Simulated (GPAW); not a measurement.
# Sb chain with one Pd atom in line: one junction, four ways to compute it

The conductance of a Sb chain with one Pd atom in line at zero bias, for electrons of each energy, on one geometry (GPAW), by PBE and DZP basis; PBE and SZP basis; PBE and SZ basis; LDA and DZP basis. SZ, SZP and DZP are atomic-orbital bases of growing size. The atoms stand where they were built, without relaxation. Spin–orbit coupling is left out. Both spins are treated alike.

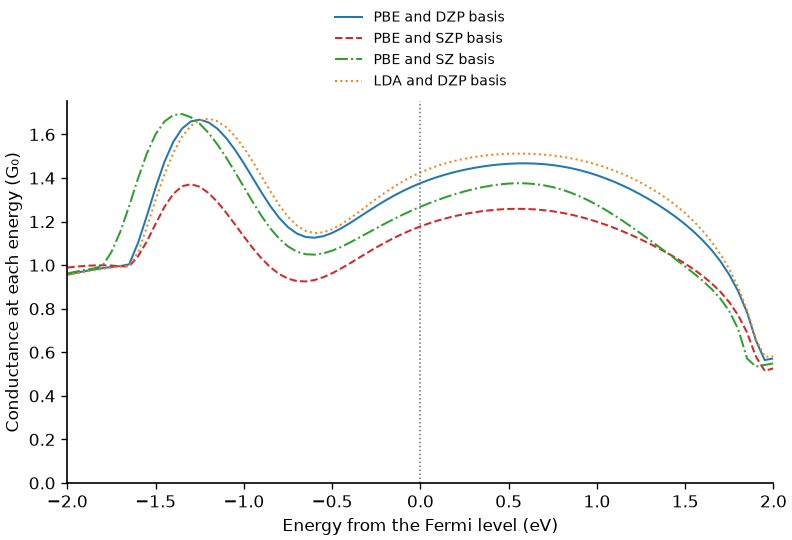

| run | conductance at the Fermi level (G₀ = 2e²/h) |
| --- | --- |
| PBE and DZP basis | 1.38 |
| PBE and SZP basis | 1.18 |
| PBE and SZ basis | 1.27 |
| LDA and DZP basis | 1.43 |

At the Fermi level the conductances lie within 22 % of each other. Over the whole window the curves differ from the first one by 0.20, 0.13 and 0.04 (root mean square). The largest difference from the first one anywhere in the window is 0.34 G₀.

Measured cost of this study's runs, whether or not they are used above (GPAW, transmission, Sb8Pd, 9 atoms, k-mesh 1×1×3, transverse mesh 1×1), all on 1 thread of Arm Neoverse V2, shared host:

| level | basis | wall time |
| --- | --- | --- |
| PBE, LCAO | dzp | 26 s |
| PBE, LCAO | szp(dzp) | 22 s |
| PBE, LCAO | sz(dzp) | 20 s |
| LDA, LCAO | dzp | 21 s |
